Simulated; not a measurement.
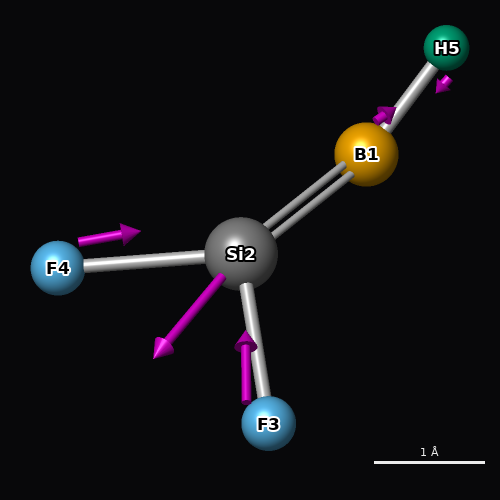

Arrows show the forces on the atoms, 0.2 Å of arrow for 1 eV/Å; forces under a tenth of the largest aren't drawn. Level of theory: RHF-CCSD(T) (frozen core)/def2-TZVPP.

Question: On which atom is the force largest, and how large is it?

Answer: On Si2: 5.56 eV/Å.

Question: Along which bond is the force strongest?

Answer: Si2–F3, now 1.757 Å: the forces pull its atoms together, so a first step downhill shortens it.

List the force components in the frame of the picture (x right, y up, z towards the viewer), in eV/Å.

| atom | Fx | Fy | Fz |
| --- | --- | --- | --- |
| B1 | 0.95 | 0.66 | −0.50 |
| Si2 | −3.17 | −3.79 | 2.57 |
| F3 | −0.04 | 3.33 | −1.96 |
| F4 | 2.89 | 0.52 | −0.07 |
| H5 | −0.63 | −0.73 | −0.03 |

The CCSD(T)/def2-TZVPP run behind this (5 atoms in its input) took 62 s on 4 threads (processor not recorded). The program was a development build.
